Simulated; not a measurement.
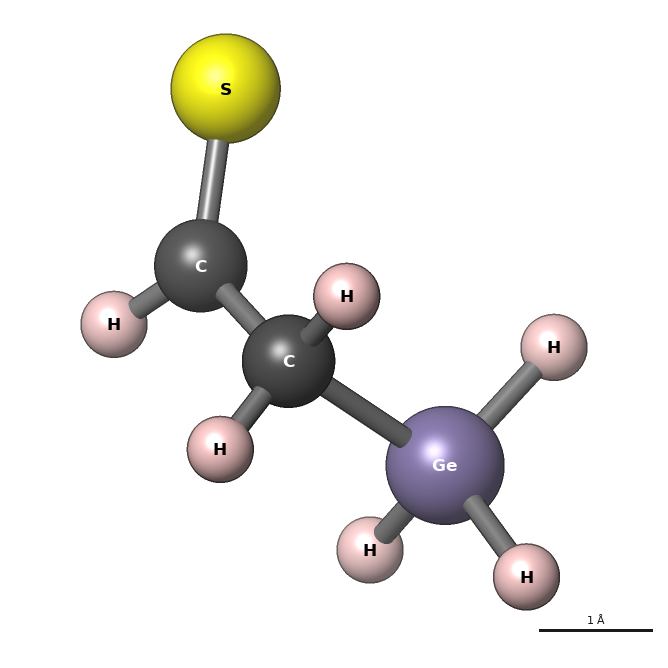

The picture shows a molecular structure as a ball-and-stick model. Every bond is drawn as one stick, whatever its order.

The geometry was computed by an optimisation with PBE0-D4/def2-TZVP. No frequency run is at hand to confirm it as a minimum.

**Count the atoms of each element.**

C2H6GeS, 10 atoms: 2 carbon, 6 hydrogen, 1 germanium and 1 sulfur.

**What is the point group of this geometry?**

C1.

**Count the bonded pairs by element.**

3 C–H, 3 Ge–H, 1 C–S, 1 C–C, 1 C–Ge.

A run of the PBE0-D4/def2-TZVP relaxation behind this (10 atoms in its input) took 41 s of wall time on 4 threads of Arm Neoverse N1. The host was shared, so the time is rough. The program was a development build.
